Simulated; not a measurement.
Ge$_{4}$H$_{9}$F and related structures: several calculations on one system

Part 1: Relaxation

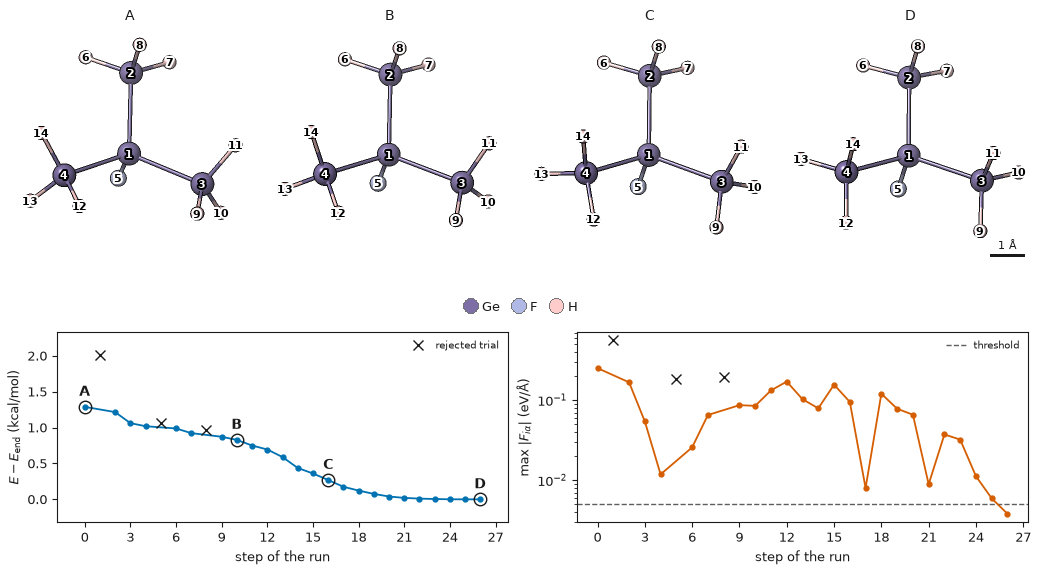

Frames of a relaxation of Ge$_{4}$H$_{9}$F, marked on the history of the run. A ball-and-stick model, seen at a tilt.

Computed with RKS PBE0-D4/def2-TZVP. (force threshold 0.005 eV/Å; at most 200 steps)

### Describe the path.

The largest moves after the best rigid fit, 1.32 Å, are those of H10 and H13. By element the largest moves are H 1.32 Å, F 0.33 Å, Ge 0.33 Å. Near-neighbour distances that change, for instance: Ge2–H8 1.548 → 1.538 Å, Ge1–Ge2 2.440 → 2.434 Å. Among the angles between lasting bonds that change: Ge2–Ge1–F5 102.3° → 105.5°, Ge3–Ge1–Ge4 116.3° → 113.3°. Among other motions, groups turn about Ge1–Ge3 by about 55°, Ge1–Ge4 by about 55°. The energy falls by 1.29 kcal/mol in 23 accepted moves (26 points after the start). The largest force component goes from 0.25 to 0.0038 eV/Å. The line search rejected the trial steps at points 1, 5, 8 of the run, counted from 0. The run took about 40 s of wall time on a shared GPU. From step 0 to 10: H atoms move most (0.41 Å), energy −0.46 kcal/mol. From step 10 to 16: H atoms move most (0.49 Å), energy −0.56 kcal/mol. From step 16 to 26: H atoms move most (0.48 Å), energy −0.27 kcal/mol.

```json
{"step": "0", "E − E(0), kcal/mol": "0.00", "largest force component, eV/Å": "0.2513", "note": ""}
{"step": "1", "E − E(0), kcal/mol": "0.72", "largest force component, eV/Å": "0.5574", "note": "rejected"}
{"step": "2", "E − E(0), kcal/mol": "-0.07", "largest force component, eV/Å": "0.1671", "note": ""}
{"step": "3", "E − E(0), kcal/mol": "-0.23", "largest force component, eV/Å": "0.0543", "note": ""}
{"step": "4", "E − E(0), kcal/mol": "-0.27", "largest force component, eV/Å": "0.0118", "note": ""}
{"step": "5", "E − E(0), kcal/mol": "-0.23", "largest force component, eV/Å": "0.1843", "note": "rejected"}
{"step": "6", "E − E(0), kcal/mol": "-0.30", "largest force component, eV/Å": "0.0257", "note": ""}
{"step": "7", "E − E(0), kcal/mol": "-0.37", "largest force component, eV/Å": "0.0653", "note": ""}
{"step": "8", "E − E(0), kcal/mol": "-0.33", "largest force component, eV/Å": "0.1927", "note": "rejected"}
{"step": "9", "E − E(0), kcal/mol": "-0.42", "largest force component, eV/Å": "0.0866", "note": ""}
{"step": "10", "E − E(0), kcal/mol": "-0.46", "largest force component, eV/Å": "0.0849", "note": ""}
{"step": "11", "E − E(0), kcal/mol": "-0.54", "largest force component, eV/Å": "0.1324", "note": ""}
{"step": "12", "E − E(0), kcal/mol": "-0.59", "largest force component, eV/Å": "0.1706", "note": ""}
{"step": "13", "E − E(0), kcal/mol": "-0.70", "largest force component, eV/Å": "0.1028", "note": ""}
{"step": "14", "E − E(0), kcal/mol": "-0.85", "largest force component, eV/Å": "0.0791", "note": ""}
{"step": "15", "E − E(0), kcal/mol": "-0.93", "largest force component, eV/Å": "0.1561", "note": ""}
{"step": "16", "E − E(0), kcal/mol": "-1.02", "largest force component, eV/Å": "0.0952", "note": ""}
{"step": "17", "E − E(0), kcal/mol": "-1.11", "largest force component, eV/Å": "0.0080", "note": ""}
{"step": "18", "E − E(0), kcal/mol": "-1.17", "largest force component, eV/Å": "0.1205", "note": ""}
{"step": "19", "E − E(0), kcal/mol": "-1.21", "largest force component, eV/Å": "0.0781", "note": ""}
{"step": "20", "E − E(0), kcal/mol": "-1.25", "largest force component, eV/Å": "0.0659", "note": ""}
{"step": "21", "E − E(0), kcal/mol": "-1.27", "largest force component, eV/Å": "0.0089", "note": ""}
{"step": "22", "E − E(0), kcal/mol": "-1.28", "largest force component, eV/Å": "0.0373", "note": ""}
{"step": "23", "E − E(0), kcal/mol": "-1.28", "largest force component, eV/Å": "0.0322", "note": ""}
{"step": "24", "E − E(0), kcal/mol": "-1.29", "largest force component, eV/Å": "0.0112", "note": ""}
{"step": "25", "E − E(0), kcal/mol": "-1.29", "largest force component, eV/Å": "0.0059", "note": ""}
{"step": "26", "E − E(0), kcal/mol": "-1.29", "largest force component, eV/Å": "0.0038", "note": ""}
```

Part 2: Relaxation

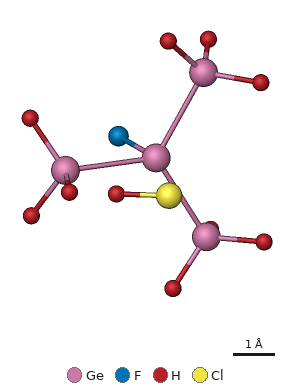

Ge4H10ClF (started from a transition state, displaced along its imaginary mode), before the relaxation. Style: ball-and-stick. Shown at a tilt.

These are results of RKS PBE0-D4/def2-TZVP, not measurements.

Input file:
```yaml
crystal:
  periodic: [false, false, false]
  atoms:
    - {symbol: Ge, position_ang: [-0.338970, -0.200246, -0.067295]}
    - {symbol: Ge, position_ang: [-0.353230, 2.153836, 0.165000]}
    - {symbol: Ge, position_ang: [0.214829, -1.163809, -2.251484]}
    - {symbol: Ge, position_ang: [-0.382659, -1.592331, 1.949228]}
    - {symbol: F, position_ang: [-2.144314, 0.114986, -0.296683]}
    - {symbol: H, position_ang: [1.690076, 1.578820, 0.406042]}
    - {symbol: Cl, position_ang: [2.326411, 0.443678, 0.374563]}
    - {symbol: H, position_ang: [-1.089974, 2.729910, 1.402356]}
    - {symbol: H, position_ang: [-0.732300, 2.972040, -1.091899]}
    - {symbol: H, position_ang: [1.130389, 2.596411, 0.427949]}
    - {symbol: H, position_ang: [1.292264, -2.258759, -2.153803]}
    - {symbol: H, position_ang: [-1.082391, -1.754903, -2.826441]}
    - {symbol: H, position_ang: [0.713583, -0.026747, -3.159746]}
    - {symbol: H, position_ang: [0.691178, -2.694517, 1.925315]}
    - {symbol: H, position_ang: [-1.780109, -2.225378, 2.035470]}
    - {symbol: H, position_ang: [-0.154784, -0.672892, 3.161430]}
basis:
  gaussian: {orbitals: def2-TZVP}
hamiltonian: {xc: pbe0, dispersion: d4}
relax: {f_tol: 0.005, max_steps: 200}
```

Launched with:
```bash
dft run in.yaml --threads 4 --pin off --events-out ev --progress --plain --max-ram 41984MiB --backend cuda --devices 0, --max-vram 37GiB
```

Q: What does the optimiser find from here?

A: The atom that moves furthest after the best rigid fit is H6 (0.74 Å). Largest moves by element: H 0.74 Å, F 0.63 Å, Cl 0.62 Å, Ge 0.47 Å. Some distances before and after: Ge2–H6 2.136 → 3.098 Å, Ge2–Cl7 3.186 → 4.021 Å, Ge1–Cl7 2.777 → 3.591 Å, Ge1–F5 1.847 → 1.768 Å. Among the angles between lasting bonds that change: Ge2–Ge1–F5 80.6° → 102.3°, Ge1–Ge2–H8 116.8° → 110.9°, Ge2–Ge1–Ge4 119.0° → 113.4°. Over 21 accepted moves (22 points after the start) the energy falls by 82.2 kJ/mol. The largest force component goes from 1.8 to 0.0045 eV/Å. The line search rejected the trial step at point 8 of the run, counted from 0. The run took about 90 s of wall time on a shared GPU.

Step by step:

```tsv
step	E − E(0), kJ/mol	largest force component, eV/Å	note
0	0.00	1.8214	
1	-46.96	1.1528	
2	-67.13	0.9840	
3	-73.77	0.8282	
4	-75.75	1.0195	
5	-77.50	1.3743	
6	-79.44	0.3772	
7	-81.30	0.0238	
8	-81.22	0.0612	rejected
9	-81.40	0.0167	
10	-81.68	0.1422	
11	-81.75	0.1176	
12	-81.86	0.1046	
13	-81.98	0.0669	
14	-82.02	0.0878	
15	-82.10	0.0744	
16	-82.15	0.0658	
17	-82.16	0.0960	
18	-82.19	0.0203	
19	-82.20	0.0130	
20	-82.21	0.0270	
21	-82.21	0.0168	
22	-82.21	0.0045
```

Final geometry:

```xyz
16

Ge   -0.8054   -0.1799   -0.1330
Ge   -0.5774    2.2336    0.1437
Ge    0.2236   -1.0263   -2.1767
Ge   -0.3505   -1.4370    1.9079
F    -2.5437   -0.3654   -0.3958
H     2.3240    1.1935    0.4574
Cl    2.7448   -0.0183    0.3838
H    -1.3962    2.7263    1.3462
H    -1.0201    2.9767   -1.1256
H     0.9007    2.6095    0.4067
H     1.0583   -2.2800   -1.8761
H    -0.8968   -1.3765   -3.1677
H     1.1328    0.0469   -2.7953
H     0.5704   -2.6291    1.6088
H    -1.6884   -1.9446    2.4671
H     0.3238   -0.5293    2.9486
```

The end point in the same view:

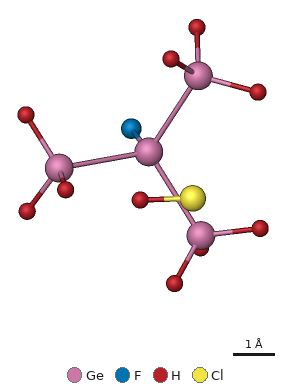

Part 3: Path

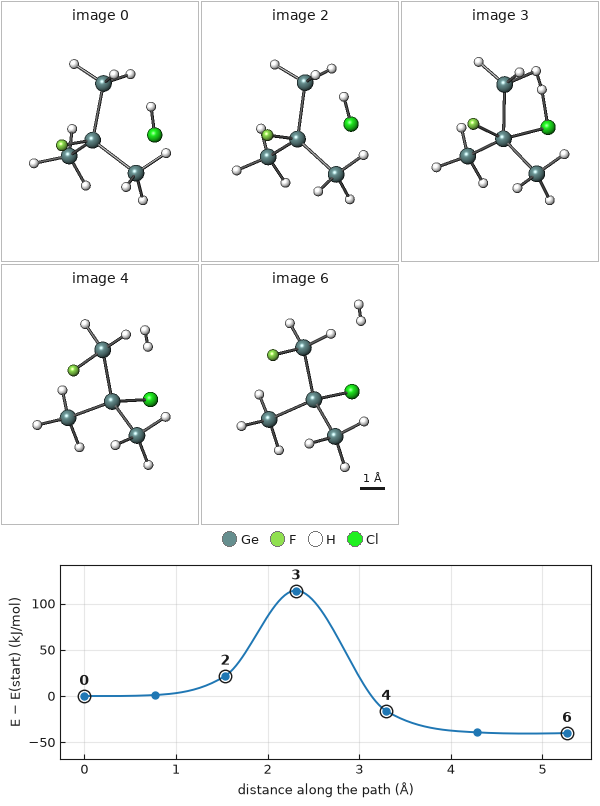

A search for the minimum-energy path of Ge4H10ClF by the nudged elastic band. Images are numbered from 0 (start) to 6 (end). The picture is a ball-and-stick view, seen from a free direction.

Computed with an electronic-structure code, RKS PBE0-D4/def2-SVP. Run with 5 movable images; climbing image.

Describe the mechanism and the energy profile.

Answer. Forward barrier 114.2 kJ/mol, backward barrier 154.2 kJ/mol, with image 3 at the top; the reaction energy is −40.1 kJ/mol. Breaking: F–Ge (1.77 → 3.31 Å), Ge–H (1.55 → 3.46 Å), Cl–H (1.28 → 3.03 Å). Forming: Cl–Ge (3.59 → 2.19 Å), F–Ge (3.30 → 1.75 Å), H–H (2.01 → 0.75 Å). The band converged in 21 iterations. The largest component of the band force went from 4.3 to 0.048 eV/Å. The climbing image converged on the top of the path. The largest force component is 0.21 eV/Å at the start and 0.48 eV/Å at the end; unless such forces sit on atoms held in place, that end is no minimum, and the barrier measured from it can be far off.

Hardware for the timed runs behind this: one NVIDIA H100 GPU, with 4 threads of AMD EPYC 7R13. The hosts and some GPUs were shared with other jobs. The program was a development build.
